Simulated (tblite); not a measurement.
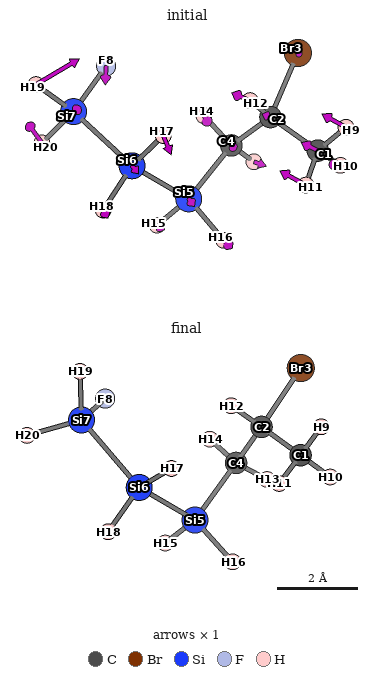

The structure of C3H12BrFSi3 before (top) and after (bottom) a relaxation, at one scale. The purple arrows give the displacements, at their true length.

A ball-and-stick model, seen at a tilt.

Method: GFN2-xTB geometry optimisation, gas phase in tblite 0.8.0. 

**Describe what moved and what it gained.**

The largest move after the best rigid fit is that of H19, 1.30 Å. By element the largest moves are H 1.30 Å, C 0.58 Å, F 0.56 Å, Si 0.41 Å, Br 0.19 Å. Near-neighbour distances that change, for instance: C4–Si5 1.855 → 1.916 Å, Si5–Si6 2.295 → 2.327 Å, Si7–H19 1.492 → 1.459 Å, C2–C4 1.534 → 1.508 Å. Bond angles that change, for instance: Si5–Si6–Si7 105.0° → 115.4°, Si6–Si7–H19 110.9° → 117.9°, Si6–Si7–H20 111.0° → 117.1°. Among other motions, groups turn about Si6–Si7 by about 40°. The energy falls by 0.281 eV in 139 geometry steps. Cost: 2.8 s on 1 thread of Arm Neoverse N1 (shared host).
